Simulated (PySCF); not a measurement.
SO2F2: NMR shielding calculation

The run: NMR shielding calculation of SO2F2, SMILES O=S(=O)(F)F. Method and program: GIAO KT2/pcSseg-2 NMR shielding, non-relativistic, gas phase (PySCF 2.14.0).

The geometry comes from this level: PBE0-D3(BJ)/def2-SVP.

Figures and captions count atoms from 1; PySCF's output counts them from 0.

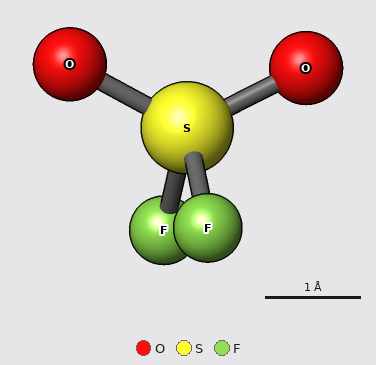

*The structure (ball-and-stick view, seen at a tilt).*

Bond lengths as drawn: F–S 1.58 Å and O–S 1.42 Å.

The input
```
{"job": {"kind": "nmr", "xc": "KT2", "basis": "pcSseg-2", "pop": false}, "charge": 0, "multiplicity": 1}
O      0.888682    -0.628035    -1.060122
S      0.149425    -0.085218     0.029165
O      0.519555    -0.150889     1.402767
F     -1.338066    -0.587779    -0.101419
F     -0.188644     1.416057    -0.309418
```

The first line tells a small driver script what to run in PySCF; the rest is the geometry in Å.

Run on 1 CPU thread, shared host.

Run as:
```bash
OMP_NUM_THREADS=1 python <driver script> task.json out
```

Log
```
coarse grid: 5968 points
cycle   1  E = -755.9051931018  dE =  1.541e+00  |g| = 1.407e+00  |ddm| = 2.164e+00
cycle   2  E = -754.3797426171  dE =  1.525e+00  |g| = 3.239e+00  |ddm| = 2.551e+00
cycle   3  E = -756.1947894904  dE = -1.815e+00  |g| = 5.053e-01  |ddm| = 2.009e+00
cycle   4  E = -756.2269642078  dE = -3.217e-02  |g| = 2.515e-01  |ddm| = 3.467e-01
cycle   5  E = -756.2368165483  dE = -9.852e-03  |g| = 4.806e-02  |ddm| = 1.239e-01
cycle   6  E = -756.2372393073  dE = -4.228e-04  |g| = 8.259e-03  |ddm| = 3.430e-02
cycle   7  E = -756.2372530675  dE = -1.376e-05  |g| = 1.246e-03  |ddm| = 5.673e-03
cycle   8  E = -756.2372530962  dE = -2.874e-08  |g| = 1.128e-03  |ddm| = 1.035e-03
final grid: 57376 points
cycle   9  E = -756.2606334015  dE = -2.920e-04  |g| = 2.834e-02  |ddm| = 4.029e-02
cycle  10  E = -756.2600358321  dE =  5.976e-04  |g| = 6.507e-02  |ddm| = 4.115e-02
cycle  11  E = -756.2607399018  dE = -7.041e-04  |g| = 6.654e-03  |ddm| = 3.330e-02
cycle  12  E = -756.2607467131  dE = -6.811e-06  |g| = 2.890e-03  |ddm| = 4.557e-03
cycle  13  E = -756.2607479484  dE = -1.235e-06  |g| = 5.819e-04  |ddm| = 1.538e-03
cycle  14  E = -756.2607479910  dE = -4.265e-08  |g| = 3.353e-04  |ddm| = 4.638e-04
cycle  15  E = -756.2607480116  dE = -2.062e-08  |g| = 5.635e-05  |ddm| = 2.011e-04
cycle  16  E = -756.2607480123  dE = -6.139e-10  |g| = 7.051e-06  |ddm| = 3.798e-05
```

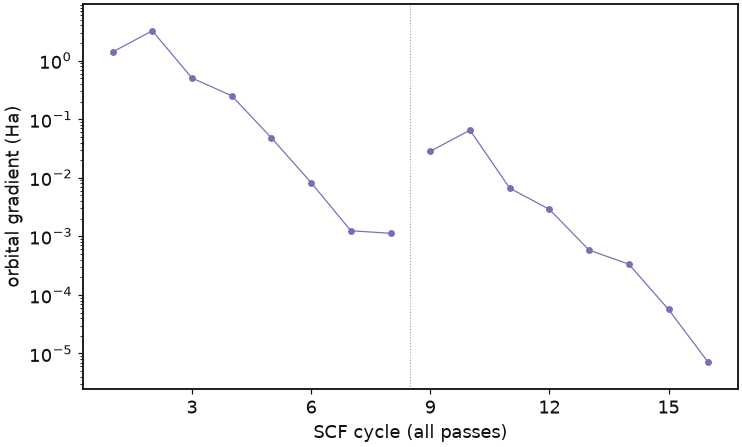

*Convergence of the self-consistent field: orbital gradient against the SCF cycle. The dotted line marks the change from a coarse to the final integration grid.*

The first 8 cycles use a coarse grid, the final grid takes over at cycle 9, and the field converges after 16 cycles in all.

```
converged SCF energy = -756.2607480123

GIAO shielding tensors (ppm)
atom      isotropic    diamagn.    paramagn.     s11        s22        s33       span
  0 O       81.903     392.447    -310.544     18.234     57.447    170.029    151.795
  1 S      201.765    1049.414    -847.649     24.833     59.122    521.341    496.508
  2 O       81.859     392.478    -310.619     18.082     57.331    170.163    152.082
  3 F       90.145     471.329    -381.184    -41.293    -27.126    338.853    380.146
  4 F       89.991     471.335    -381.344    -41.576    -27.385    338.934    380.510
```

Key numbers

- outcome: converged
- total energy: −756.260748 hartree
- HOMO: −9.15 eV
- LUMO: −2.06 eV
- dipole moment: 0.80 D
- isotropic shielding, O: 81.9 ppm
- isotropic shielding, S: 201.8 ppm
- isotropic shielding, F: 90.0 to 90.1 ppm
- wall time: 15 s
- peak memory: 0.75 GiB

Hardware: one thread of Arm Neoverse V1. The machine was shared with other jobs.
